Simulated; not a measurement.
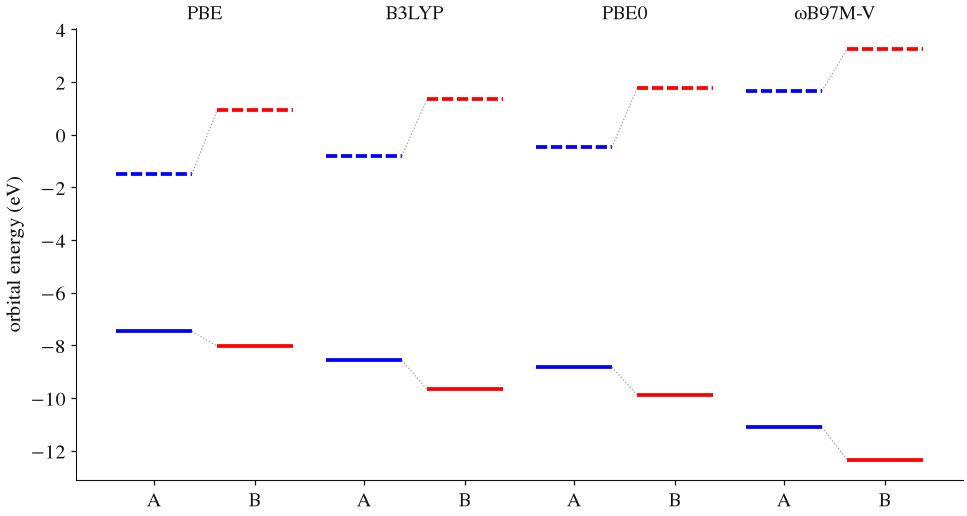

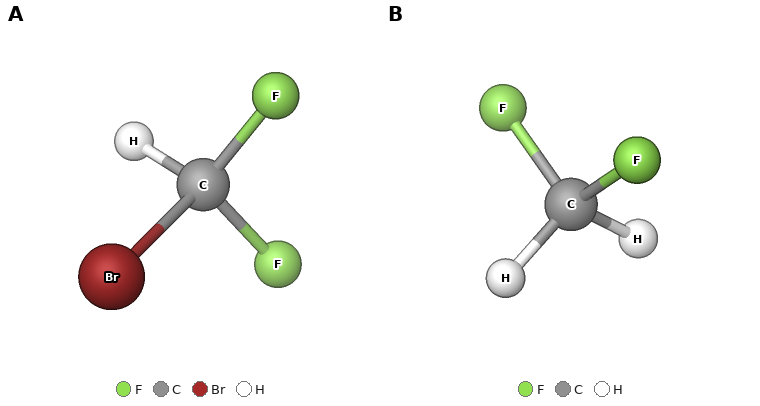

One change: A, CHBrF₂ (SMILES FC(F)Br), becomes B, CH₂F₂ (SMILES FCF). Br on C is replaced by H. HOMO (solid) and LUMO (dashed) computed in def2-TZVPP at PBE0-D4/def2-TZVP geometries, both minima by their frequencies, gas phase. Empty levels above zero depend strongly on the basis.

### What does the change do to HOMO and LUMO?

PBE: the HOMO falls by 0.57 eV, the LUMO rises by 2.43 eV, and the separation goes from 5.96 to 8.97 eV. B3LYP: the HOMO falls by 1.10 eV, the LUMO rises by 2.16 eV, and the separation goes from 7.77 to 11.03 eV. PBE0: the HOMO falls by 1.06 eV, the LUMO rises by 2.25 eV, and the separation goes from 8.35 to 11.66 eV. ωB97M-V: the HOMO falls by 1.23 eV, the LUMO rises by 1.60 eV, and the separation goes from 12.77 to 15.60 eV.

### Do the functionals agree on the effect?

They agree on the direction for both levels; the HOMO shift lies between −1.23 and −0.57 eV and the LUMO shift between 1.60 and 2.43 eV, while the separations themselves differ by up to 6.8 eV between functionals.
